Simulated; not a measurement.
# CO on Os(0001): change of the work function, part 2 of 5

Wanted: Δφ(θ) for CO/Os(0001), starting from the hcp site.

Plane-wave DFT, PBEsol, built-in PAW (the session's first sound run).

So far, work function, upper face (eV): step 2 (the clean slab) 5.47.

## 3. The covered slab, k-mesh 5×5×1, coverage 0.111 ML

System of this step: CO/Os(0001). The cell holds 38 atoms: 36 Os, 1 C and 1 O. Cell: a = 8.220 Å, b = 8.220 Å, c = 27.074 Å, α = 90.0°, β = 90.0°, γ = 60.0°. Vacuum lies along c.

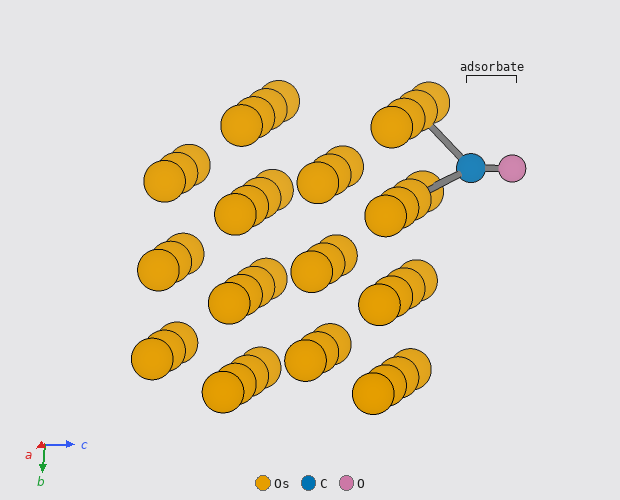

The cell of this step (osmium orange, carbon blue, oxygen pink). Bonds to atoms that aren't drawn are left out. Some periodic images of atoms are drawn too.

The clean slab as it ended is repeated in the plane and the adsorbate is set on one face; the cell's size fixes the coverage, and the k-mesh shrinks with it to keep the sampling density about even. Adsorbate and upper layers relax, since the dipole depends on the height.

File input.yaml:

```yaml
crystal:
  lattice:
    - [8.2200000001, 0.0, 0.0]
    - [4.11, 7.1187288192, 0.0]
    - [0.0, 0.0, 27.0741476736]
  atoms:
    - { symbol: Os, position: [0.2222222222, 0.2222222222, 0.332420437] }
    - { symbol: Os, position: [0.0, 0.0, 0.4123206438] }
    - { symbol: Os, position: [0.2222222222, 0.2222222222, 0.4915450804] }
    - { symbol: Os, position: [0.0, 0.0, 0.5682642451] }
    - { symbol: Os, position: [0.2222222222, 0.5555555556, 0.332420437] }
    - { symbol: Os, position: [0.0, 0.3333333333, 0.4123206438] }
    - { symbol: Os, position: [0.2222222222, 0.5555555556, 0.4915450804] }
    - { symbol: Os, position: [0.0, 0.3333333333, 0.5682642451] }
    - { symbol: Os, position: [0.2222222222, 0.8888888889, 0.332420437] }
    - { symbol: Os, position: [0.0, 0.6666666667, 0.4123206438] }
    - { symbol: Os, position: [0.2222222222, 0.8888888889, 0.4915450804] }
    - { symbol: Os, position: [0.0, 0.6666666667, 0.5682642451] }
    - { symbol: Os, position: [0.5555555556, 0.2222222222, 0.332420437] }
    - { symbol: Os, position: [0.3333333333, 0.0, 0.4123206438] }
    - { symbol: Os, position: [0.5555555556, 0.2222222222, 0.4915450804] }
    - { symbol: Os, position: [0.3333333333, 0.0, 0.5682642451] }
    - { symbol: Os, position: [0.5555555556, 0.5555555556, 0.332420437] }
    - { symbol: Os, position: [0.3333333333, 0.3333333333, 0.4123206438] }
    - { symbol: Os, position: [0.5555555556, 0.5555555556, 0.4915450804] }
    - { symbol: Os, position: [0.3333333333, 0.3333333333, 0.5682642451] }
    - { symbol: Os, position: [0.5555555556, 0.8888888889, 0.332420437] }
    - { symbol: Os, position: [0.3333333333, 0.6666666667, 0.4123206438] }
    - { symbol: Os, position: [0.5555555556, 0.8888888889, 0.4915450804] }
    - { symbol: Os, position: [0.3333333333, 0.6666666667, 0.5682642451] }
    - { symbol: Os, position: [0.8888888889, 0.2222222222, 0.332420437] }
    - { symbol: Os, position: [0.6666666667, 0.0, 0.4123206438] }
    - { symbol: Os, position: [0.8888888889, 0.2222222222, 0.4915450804] }
    - { symbol: Os, position: [0.6666666667, 0.0, 0.5682642451] }
    - { symbol: Os, position: [0.8888888889, 0.5555555556, 0.332420437] }
    - { symbol: Os, position: [0.6666666667, 0.3333333333, 0.4123206438] }
    - { symbol: Os, position: [0.8888888889, 0.5555555556, 0.4915450804] }
    - { symbol: Os, position: [0.6666666667, 0.3333333333, 0.5682642451] }
    - { symbol: Os, position: [0.8888888889, 0.8888888889, 0.332420437] }
    - { symbol: Os, position: [0.6666666667, 0.6666666667, 0.4123206438] }
    - { symbol: Os, position: [0.8888888889, 0.8888888889, 0.4915450804] }
    - { symbol: Os, position: [0.6666666667, 0.6666666667, 0.5682642451] }
    - { symbol: C, position: [0.2222222222, 0.2222222222, 0.6247342623] }
    - { symbol: O, position: [0.2222222222, 0.2222222222, 0.667579563] }
kpoints:
  mp_grid: { grid: [5, 5, 1] }
hamiltonian:
  xc: pbesol
scf:
  occupations: { method: fermi_dirac, width: 0.1 }
  convergence: { dr2_threshold: 1.0e-08 }
efield:
  axis: 3
  dipole_correction: true
  ramp_position: 0.97
  ramp_width: 0.06
relax:
  f_tol: 0.02
  max_steps: 60
  constraints:
    - { sites: [0, 1, 4, 5, 8, 9, 12, 13, 16, 17, 20, 21, 24, 25, 28, 29, 32, 33] }
output:
  bader: true
  write_potential: true
  write_density: true
  volumetric_format: npy
```

Launch:

```sh
$ dft run input.yaml --threads 4 --pin off --max-ram 12288MiB --backend cpu --events-out ev --progress --plain --runs-dir out
```

Numbers of over 12 decimals in the logs are rounded to 6 here.

What it wrote:

```text
[...]
Crystal: 38 atoms, lattice volume = 1584.269 Å³
Basis set: ecut = 420 eV, 31021 PW (Γ), exchange–correlation on 120×120×384 points (8 copies of the dense FFT grid, shifted against one another)
Bands: 352, of which v1, the nominal top of the filled ones, is band 293 counted from 1 (292 counted from 0)
Symmetry: 6 space group operations
[...]
k-points: 5 of 25 (time reversal used)
[...]
SCF iter   1: F=—  HF=-405820.667162 eV  |F-HF|=—  |Δ(HF+E_count)|=         —  Δρ=8.30e-3  dr2=3.90e0  ethr=1.77e-3  p=-0.184 e·Å  D=-2.10e-2 V/Å  ΔV_dip=0.57 eV  dr2_dipole=2.21e-1  V_vac-E_F(+/−)=6.07/5.50 eV  ⟨swp⟩=9.2  Hψ=8818  notcnv=0  defer=6
[...]
SCF iter  10: F=-405820.476080 eV  HF=-405820.476080 eV  |F-HF|=5.02e-8  |Δ(HF+E_count)|=   4.97e-7  Δρ=3.22e-7  dr2=2.86e-9  ethr=1.71e-12  p=-0.088 e·Å  D=-1.01e-2 V/Å  ΔV_dip=0.27 eV  dr2_dipole=7.36e-11  V_vac-E_F(+/−)=5.78/5.50 eV  ⟨swp⟩=10.8  Hψ=12337  notcnv=0
SCF 1 converged in 10 iterations: F = -405820.476080 eV  dr2 = 2.86e-9
[...]
relax step   1: F+E_penalty+E_count = -405820.47607988 eV  Δ(F+E_penalty+E_count) = +0.000e0 eV  max|allowed force component| = 2.984e0 eV/Å  Δτ_max = 0.0000 Å  (10 SCF iters, accepted)
[...]
SCF iter  10: F=-405820.578313 eV  HF=-405820.578313 eV  |F-HF|=7.43e-8  |Δ(HF+E_count)|=   1.83e-7  Δρ=3.30e-7  dr2=2.33e-9  ethr=1.71e-12  p=-0.131 e·Å  D=-1.49e-2 V/Å  ΔV_dip=0.40 eV  dr2_dipole=3.20e-11  V_vac-E_F(+/−)=5.91/5.51 eV  ⟨swp⟩=10.4  Hψ=12207  notcnv=0
SCF 2 converged in 10 iterations: F = -405820.578313 eV  dr2 = 2.33e-9
[...]
relax step   2: F+E_penalty+E_count = -405820.57831263 eV  Δ(F+E_penalty+E_count) = -1.022e-1 eV  max|allowed force component| = 1.570e0 eV/Å  Δτ_max = 0.1059 Å  (10 SCF iters, accepted)
SCF iter   1: F=—  HF=-405820.682439 eV  |F-HF|=—  |Δ(HF+E_count)|=         —  Δρ=3.54e-3  dr2=7.55e-2  ethr=3.92e-4  p=-0.131 e·Å  D=-1.49e-2 V/Å  ΔV_dip=0.40 eV  dr2_dipole=2.63e-4  V_vac-E_F(+/−)=5.91/5.51 eV  ⟨swp⟩=4.6  Hψ=4476  notcnv=0  defer=10
[...]
SCF iter   9: F=-405820.669591 eV  HF=-405820.669591 eV  |F-HF|=4.58e-8  |Δ(HF+E_count)|=   6.18e-8  Δρ=3.80e-7  dr2=4.96e-9  ethr=1.71e-12  p=-0.136 e·Å  D=-1.56e-2 V/Å  ΔV_dip=0.42 eV  dr2_dipole=1.22e-13  V_vac-E_F(+/−)=5.93/5.51 eV  ⟨swp⟩=11.0  Hψ=12369  notcnv=0
SCF 3 converged in 9 iterations: F = -405820.669591 eV  dr2 = 4.96e-9
relax step   3: F+E_penalty+E_count = -405820.66959105 eV  Δ(F+E_penalty+E_count) = -9.128e-2 eV  max|allowed force component| = 4.824e-1 eV/Å  Δτ_max = 0.0971 Å  (9 SCF iters, accepted)
[...]
relax step   4: F+E_penalty+E_count = -405820.67288386 eV  Δ(F+E_penalty+E_count) = -3.293e-3 eV  max|allowed force component| = 4.920e-2 eV/Å  Δτ_max = 0.0117 Å  (7 SCF iters, accepted)
SCF iter   1: F=—  HF=-405820.670365 eV  |F-HF|=—  |Δ(HF+E_count)|=         —  Δρ=1.67e-4  dr2=4.25e-4  ethr=1.83e-6  p=-0.142 e·Å  D=-1.62e-2 V/Å  ΔV_dip=0.44 eV  dr2_dipole=5.29e-5  V_vac-E_F(+/−)=5.95/5.51 eV  ⟨swp⟩=2.2  Hψ=2827  notcnv=0  defer=10
[...]
SCF iter   7: F=-405820.673227 eV  HF=-405820.673227 eV  |F-HF|=4.48e-8  |Δ(HF+E_count)|=   1.70e-7  Δρ=2.09e-7  dr2=1.43e-9  ethr=1.71e-12  p=-0.143 e·Å  D=-1.63e-2 V/Å  ΔV_dip=0.44 eV  dr2_dipole=5.21e-11  V_vac-E_F(+/−)=5.95/5.51 eV  ⟨swp⟩=10.0  Hψ=11785  notcnv=0
SCF 5 converged in 7 iterations: F = -405820.673227 eV  dr2 = 1.43e-9
relax step   5: F+E_penalty+E_count = -405820.67322741 eV  Δ(F+E_penalty+E_count) = -3.436e-4 eV  max|allowed force component| = 4.776e-3 eV/Å  Δτ_max = 0.0039 Å  (7 SCF iters, accepted)
NSCF: frozen V_eff on 5 k-points
[...]
WARN: The output density's exchange-correlation potential varies sharply where the density is thin. Do not read a vacuum level from v_tot or v_xc, or from such a field of the output density. On a cell that repeats whose density bears no net charge and no dipole along the vacuum's axis use v_es (v_loc + v_h of the components); under efield.dipole_correction with no amplitude use v_es + v_field, which holds any externa [...]
SCF converged after 7 iterations
Free energy (F): -405820.673227 eV
[...]
Internal energy: -405819.624977 eV  (E = F + TS)
E sigma→0 (E₀):  -405820.149102 eV
Entropy (-TS):   -1.048250 eV (-27.586 meV/atom)
Fermi energy:    4.477288 eV
Dipole field:    D = -0.016313 V/Å  (p = -0.142824 e·Å, saw-weighted, corrected)
Work function:   Φ+ = 5.9476 eV   Φ− = 5.5059 eV
[...]
--- Forces (eV/Å), atoms counted from 1 ---
  atom   1  Os     0.00000000     0.00000000     1.00699906
  atom   2  Os     0.04740552     0.02736959    -1.10844119
  atom   3  Os     0.00000000     0.00000000    -0.00369267
  atom   4  Os     0.00141763     0.00081847     0.00015106
  atom   5  Os    -0.05949245     0.02430216     0.99770620
  atom   6  Os     0.09340363    -0.05392661    -0.91078090
  atom   7  Os    -0.00009823    -0.00195244     0.00062335
  atom   8  Os    -0.00288820     0.00166750    -0.00219734
  atom   9  Os    -0.05079251     0.03937089     0.99770620
  atom  10  Os     0.00000000    -0.05473918    -1.10844119
  atom  11  Os     0.00164175     0.00106129     0.00062335
  atom  12  Os     0.00000000    -0.00163694     0.00015106
  atom  13  Os    -0.00869994    -0.06367305     0.99770620
  atom  14  Os    -0.00000000     0.10785323    -0.91078090
  atom  15  Os    -0.00173998     0.00089115     0.00062335
  atom  16  Os     0.00000000    -0.00333500    -0.00219734
  atom  17  Os     0.00000000     0.00000000     0.99537661
  atom  18  Os    -0.09340363    -0.05392661    -0.91078090
  atom  19  Os     0.00000000     0.00000000    -0.00114337
  atom  20  Os     0.00288820     0.00166750    -0.00219734
  atom  21  Os     0.05079251     0.03937089     0.99770620
  atom  22  Os    -0.04488297     0.02591319    -0.95665642
  atom  23  Os    -0.00164175     0.00106129     0.00062335
  atom  24  Os     0.00060574    -0.00034972     0.00092655
  atom  25  Os     0.00869994    -0.06367305     0.99770620
  atom  26  Os    -0.04740552     0.02736959    -1.10844119
  atom  27  Os     0.00173998     0.00089115     0.00062335
  atom  28  Os    -0.00141763     0.00081847     0.00015106
  atom  29  Os     0.05949245     0.02430216     0.99770620
  atom  30  Os     0.00000000    -0.05182639    -0.95665642
  atom  31  Os     0.00009823    -0.00195244     0.00062335
  atom  32  Os    -0.00000000     0.00069945     0.00092655
  atom  33  Os     0.00000000     0.00000000     0.93920059
  atom  34  Os     0.04488297     0.02591319    -0.95665642
  atom  35  Os     0.00000000     0.00000000     0.00037541
  atom  36  Os    -0.00060574    -0.00034972     0.00092655
  atom  37  C      0.00000000     0.00000000    -0.00088785
  atom  38  O     -0.00000000    -0.00000000     0.00477605
  max |Σ_I F_I| component: 1.36e-5 eV/Å
--- Band table (eV; the first three rows and the last of 5) ---
  k-point 0: bands = [... 289 lower, 4.7939, 4.8208, 4.8208, 4.8212, 4.8277, 4.8277, 4.8991, 4.9123, ... 55 higher]
  k-point 1: bands = [... 289 lower, 4.3903, 4.4454, 4.4611, 4.4871, 4.5920, 4.6681, 4.7284, 4.7818, ... 55 higher]
  k-point 2: bands = [... 289 lower, 4.1527, 4.1834, 4.2355, 4.2577, 4.5801, 4.6964, 4.7117, 4.7504, ... 55 higher]
  k-point 4: bands = [... 289 lower, 4.0014, 4.1371, 4.2827, 4.3839, 4.4304, 4.5043, 4.5410, 4.5503, ... 55 higher]
--- Relaxed structure (5 steps of the walk, 5 accepted, 0 SCFs on fresh bases) ---
  F+E_penalty+E_count = -405820.67322741 eV   max|allowed force component| = 4.776e-3 eV/Å
  atoms:
    - { symbol: Os, position: [0.222222, 0.222222, 0.332420437] }
    - { symbol: Os, position: [-1.1111114952088104e-11, -1.1111114952088101e-11, 0.4123206438] }
    - { symbol: Os, position: [0.222222, 0.222222, 0.491738] }
    - { symbol: Os, position: [-0.00214335, -0.00214335, 0.568167] }
    - { symbol: Os, position: [0.222222, 0.555556, 0.332420437] }
    - { symbol: Os, position: [2.2222196305321518e-11, 0.333333, 0.4123206438] }
    - { symbol: Os, position: [0.221518, 0.555214, 0.491350] }
    - { symbol: Os, position: [-0.00571399, 0.336190, 0.570251] }
    - { symbol: Os, position: [0.222222, 0.888889, 0.332420437] }
    - { symbol: Os, position: [-1.1111112030448567e-11, 0.666667, 0.4123206438] }
    - { symbol: Os, position: [0.221518, 0.889934, 0.491350] }
    - { symbol: Os, position: [-0.00214335, 0.670953, 0.568167] }
    - { symbol: Os, position: [0.555556, 0.222222, 0.332420437] }
    - { symbol: Os, position: [0.333333, 2.2222221139257592e-11, 0.4123206438] }
    - { symbol: Os, position: [0.555214, 0.221518, 0.491350] }
    - { symbol: Os, position: [0.336190, -0.00571399, 0.570251] }
    - { symbol: Os, position: [0.555556, 0.555556, 0.332420437] }
    - { symbol: Os, position: [0.333333, 0.333333, 0.4123206438] }
    - { symbol: Os, position: [0.555556, 0.555556, 0.491087] }
    - { symbol: Os, position: [0.336190, 0.336190, 0.570251] }
    - { symbol: Os, position: [0.555556, 0.888889, 0.332420437] }
    - { symbol: Os, position: [0.333333, 0.666667, 0.4123206438] }
    - { symbol: Os, position: [0.555214, 0.889934, 0.491350] }
    - { symbol: Os, position: [0.333606, 0.666530, 0.568079] }
    - { symbol: Os, position: [0.888889, 0.222222, 0.332420437] }
    - { symbol: Os, position: [0.666667, -1.1111114952088103e-11, 0.4123206438] }
    - { symbol: Os, position: [0.889934, 0.221518, 0.491350] }
    - { symbol: Os, position: [0.670953, -0.00214335, 0.568167] }
    - { symbol: Os, position: [0.888889, 0.555556, 0.332420437] }
    - { symbol: Os, position: [0.666667, 0.333333, 0.4123206438] }
    - { symbol: Os, position: [0.889934, 0.555214, 0.491350] }
    - { symbol: Os, position: [0.666530, 0.333606, 0.568079] }
    - { symbol: Os, position: [0.888889, 0.888889, 0.332420437] }
    - { symbol: Os, position: [0.666667, 0.666667, 0.4123206438] }
    - { symbol: Os, position: [0.888889, 0.888889, 0.491543] }
    - { symbol: Os, position: [0.666530, 0.666530, 0.568079] }
    - { symbol: C, position: [0.222222, 0.222222, 0.621493] }
    - { symbol: O, position: [0.222222, 0.222222, 0.665732] }
--- Bader charges: 38 sites ---
  site symbol  charge [e]  shift [e]
     0     Os     -0.0694     0.0001
     1     Os      0.0673     0.0001
     2     Os      0.0662     0.0001
     3     Os     -0.0401     0.0000
     4     Os     -0.0708     0.0001
     5     Os      0.0668     0.0001
     6     Os      0.0641     0.0000
     7     Os      0.0618     0.0013
     8     Os     -0.0708     0.0001
     9     Os      0.0673     0.0001
    10     Os      0.0641     0.0000
    11     Os     -0.0401     0.0000
    12     Os     -0.0708     0.0001
    13     Os      0.0668     0.0001
    14     Os      0.0641     0.0000
    15     Os      0.0618     0.0013
    16     Os     -0.0697     0.0001
    17     Os      0.0668     0.0001
    18     Os      0.0819     0.0000
    19     Os      0.0618     0.0013
    20     Os     -0.0708     0.0001
    21     Os      0.0661     0.0001
    22     Os      0.0641     0.0000
    23     Os     -0.0609     0.0000
    24     Os     -0.0708     0.0001
    25     Os      0.0672     0.0001
    26     Os      0.0641     0.0000
    27     Os     -0.0400     0.0000
    28     Os     -0.0708     0.0001
    29     Os      0.0661     0.0001
    30     Os      0.0641     0.0000
    31     Os     -0.0609     0.0000
    32     Os     -0.0692     0.0001
    33     Os      0.0661     0.0001
    34     Os      0.0991     0.0001
    35     Os     -0.0608     0.0000
    36      C      0.5369     0.0004
    37      O     -1.0191     0.0041
  estimated error of the sums over rays = 6.0e-4 e
```

Run time: 14 min. Hardware: 4 threads of Arm Neoverse V1, shared host; peak memory 9.9 GiB.

This run has no spin polarisation, although Os can carry a moment.

Relaxation path:

| step | energy less that of the first step (eV) | largest force component (eV/Å) |
| --- | --- | --- |
| 1 | 0.0000 | 2.9840 |
| 2 | -0.1022 | 1.5702 |
| 3 | -0.1935 | 0.4824 |
| 4 | -0.1968 | 0.0492 |
| 5 | -0.1971 | 0.0048 |

Forces are held to the 6 operations that the run works with; a distortion that breaks them can't arise in this run.

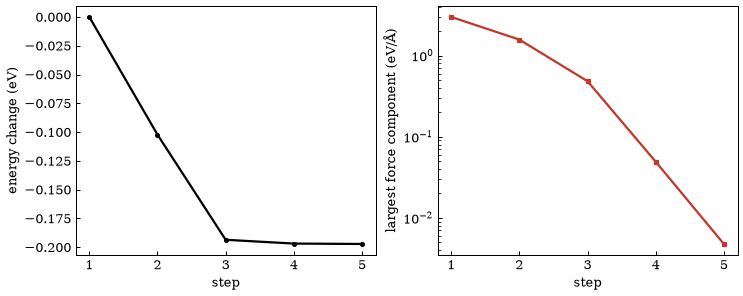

Energy and largest force along the relaxation.

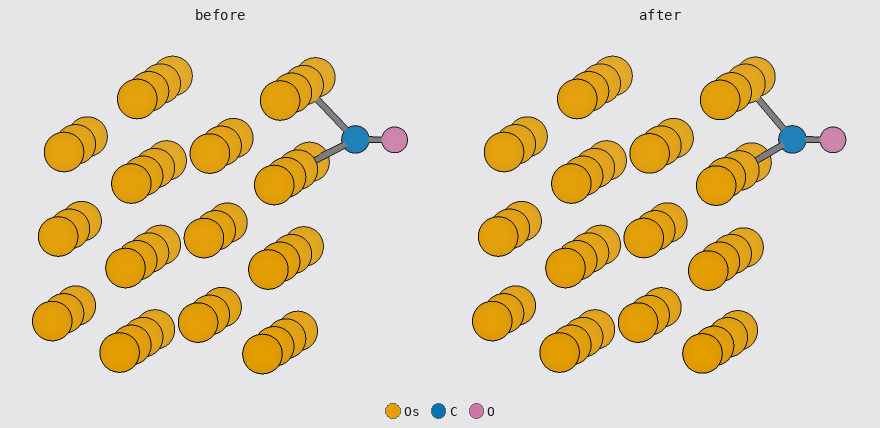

The structure before and after the relaxation, drawn at the same scale. Bonds to atoms that aren't drawn are left out.

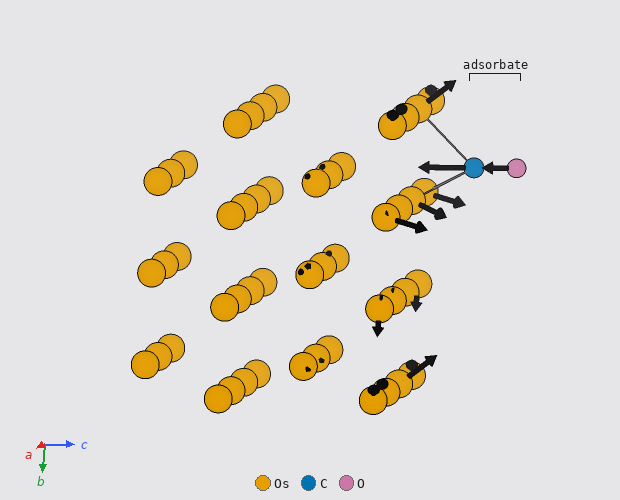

Displacements in the relaxation, exaggerated; the longest in the cell stands for 0.09 Å. Bonds to atoms that aren't drawn are left out. Some periodic images of atoms are drawn too.

The atoms that moved most (Å):

| atom | dx | dy | dz | length |
| --- | --- | --- | --- | --- |
| C37 | 0.000 | 0.000 | -0.088 | 0.088 |
| Os8 | -0.035 | 0.020 | 0.054 | 0.067 |
| Os16 | 0.000 | -0.041 | 0.054 | 0.067 |
| Os20 | 0.035 | 0.020 | 0.054 | 0.067 |
| O38 | 0.000 | 0.000 | -0.050 | 0.050 |
| Os4 | -0.026 | -0.015 | -0.003 | 0.031 |
| Os12 | 0.000 | 0.031 | -0.003 | 0.031 |
| Os28 | 0.026 | -0.015 | -0.003 | 0.031 |

Final coordinates:

```xyz
38
Lattice="8.2200 0.0000 0.0000 4.1100 7.1187 0.0000 0.0000 0.0000 27.0741" Properties=species:S:1:pos:R:3
Os    2.7400    1.5819    9.0000
Os    0.0000    0.0000   11.1632
Os    2.7400    1.5819   13.3134
Os   -0.0264   -0.0153   15.3826
Os    4.1100    3.9548    9.0000
Os    1.3700    2.3729   11.1632
Os    4.1028    3.9524   13.3029
Os    1.3348    2.3932   15.4390
Os    5.4800    6.3278    9.0000
Os    2.7400    4.7458   11.1632
Os    5.4785    6.3352   13.3029
Os    2.7400    4.7763   15.3826
Os    5.4800    1.5819    9.0000
Os    2.7400    0.0000   11.1632
Os    5.4743    1.5769   13.3029
Os    2.7400   -0.0407   15.4390
Os    6.8500    3.9548    9.0000
Os    4.1100    2.3729   11.1632
Os    6.8500    3.9548   13.2958
Os    4.1452    2.3932   15.4390
Os    8.2200    6.3278    9.0000
Os    5.4800    4.7458   11.1632
Os    8.2215    6.3352   13.3029
Os    5.4817    4.7448   15.3803
Os    8.2200    1.5819    9.0000
Os    5.4800    0.0000   11.1632
Os    8.2257    1.5769   13.3029
Os    5.5064   -0.0153   15.3826
Os    9.5900    3.9548    9.0000
Os    6.8500    2.3729   11.1632
Os    9.5972    3.9524   13.3029
Os    6.8500    2.3749   15.3803
Os   10.9600    6.3278    9.0000
Os    8.2200    4.7458   11.1632
Os   10.9600    6.3278   13.3081
Os    8.2183    4.7448   15.3803
C     2.7400    1.5819   16.8264
O     2.7400    1.5819   18.0241
```

This step gave:

```yaml
energy_at_zero_smearing: -405820.1491 eV
work_function_upper_face: 5.948 eV
work_function_lower_face: 5.506 eV
dipole_along_the_normal: -0.1428 e·Å
step_between_the_vacuum_levels: 0.4417 eV
```

Running mean over 2.16323 Å of the planar mean; the ramp of the sawtooth is left out. Electron's electrostatic potential energy less the Fermi level against z:

| z (Å) | electron's electrostatic potential energy less the Fermi level (eV) |
| --- | --- |
| 4 | 5.51 |
| 5 | 5.50 |
| 6 | 5.41 |
| 7 | 4.18 |
| 8 | -4.95 |
| 9 | -12.2 |
| 10 | -12.7 |
| 11 | -12.9 |
| 12 | -13.2 |
| 13 | -13.1 |
| 14 | -13.5 |
| 15 | -13.0 |
| 16 | -9.91 |
| 17 | 0.771 |
| 18 | 4.61 |
| 19 | 5.54 |
| 20 | 5.93 |
| 21 | 5.95 |
| 22 | 5.95 |
| 23 | 5.95 |

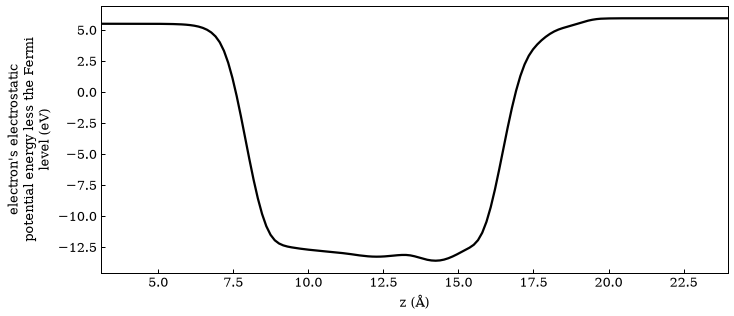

Electron's electrostatic potential energy less the Fermi level, plotted against z.

The relaxation took 5 steps and lowered the energy by 0.20 eV; the largest force on the free atoms ends at 0.0048 eV/Å.

The covered face has 5.95 eV, +0.48 eV against the clean one; the bare back face has moved by -0.01 eV, a measure of how thin the slab is.

(Part 2 of 5 ends here.)

[Logs are printed without paths, hosts, clocks, repeated set-up lines and the standing remarks that a program may print on its own settings, such as how far it seeks lower states.]

[Hosts, paths, dates, database ids (printed as entryN), source tags and the programs' standing remarks are cut or masked in the printed files.]

[Maps of the electrostatic potential energy from the program leave out the sawtooth potential of an applied field or a dipole correction, so their vacuum need not be flat; planar profiles and work functions include it.]
